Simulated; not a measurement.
# The band structure of 2H-MoSe₂ 3 layers, 2H (AA') in an electric field

2H-MoSe₂ 3 layers, 2H (AA'); a = 3.279 Å in the plane. Computed with PBE (a plane-wave cutoff of 420 eV and 18 × 18 × 1 k-points). The field stands at right angles to the layer. Each panel has its zero at its own valence-band top.

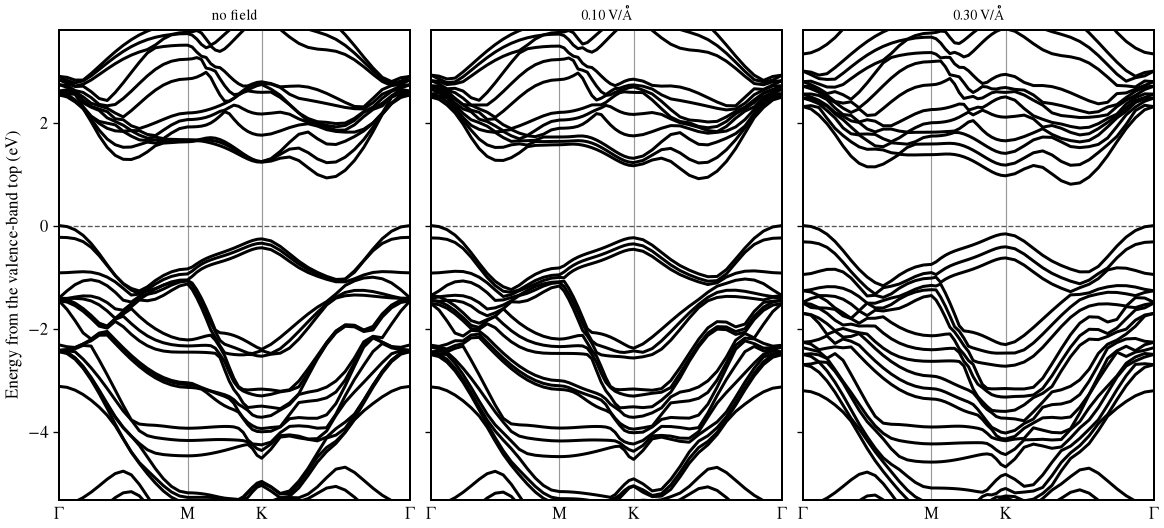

| field | gap on the path (eV) | smallest vertical gap (eV) | valence top | conduction bottom |
| --- | --- | --- | --- | --- |
| no field | 0.93 | 1.49 | Γ | between K and Γ (about 44 % of the way from K) |
| 0.10 V/Å | 0.91 | 1.40 | Γ | between K and Γ (about 44 % of the way from K) |
| 0.30 V/Å | 0.80 | 1.13 | Γ | between K and Γ (about 44 % of the way from K) |

The gap on this path is largest with no field, 0.93 eV, and smallest with 0.30 V/Å, 0.80 eV. Gaps from PBE tend to fall short of measured ones, often by a third or more. The run leaves out spin–orbit coupling, which splits some of these bands by up to a few tenths of an eV.

Measured cost of the runs behind these results (PBE-D3(BJ), MoSe2, 9 atoms, k-mesh 18×18×1, cutoff 420 eV), all on 4 threads of Intel Xeon at 2.50GHz (Skylake/Cascade Lake), shared host:

| run | runs | wall time |
| --- | --- | --- |
| SCF, bands and DOS | 1 | 95 s |
| SCF and bands | 2 | 1.7 min each |
